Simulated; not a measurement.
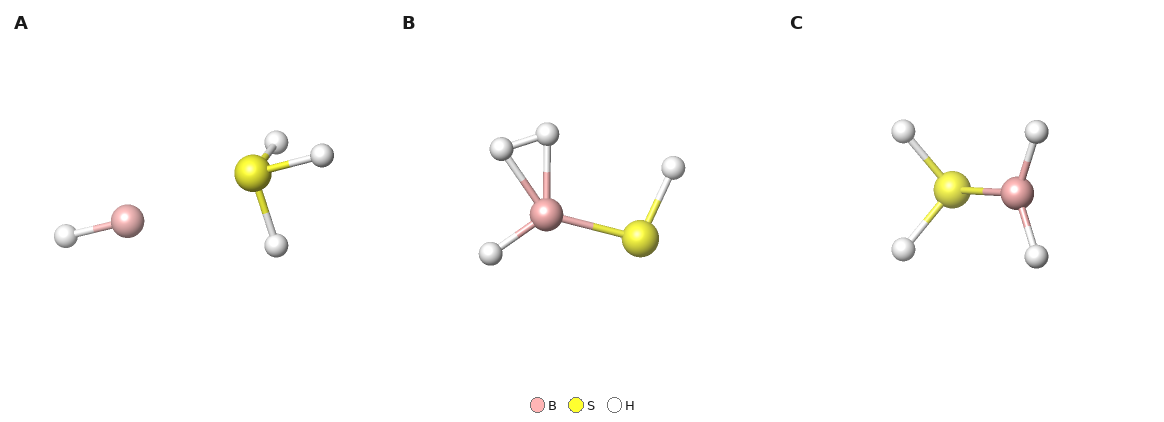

3 stationary structures of one formula. The species has charge +1 and is a spin singlet. Geometries: PBE-D4/def2-SVP. Electronic energies: PBE-D4/def2-SVP, without zero-point energy. No frequency run is at hand to confirm each as a minimum.

**Which is lowest in energy, and by how much?**

C is lowest (Cs); B lies 0.638 eV above it (Cs), A lies 3.924 eV above it (Cs).

Timing: 3 timed runs behind this (inputs of 6 atoms) took 6 to 6.5 s of wall time each, on 2 threads of Arm Neoverse V2. The hosts were shared with other jobs. The program was a development build.
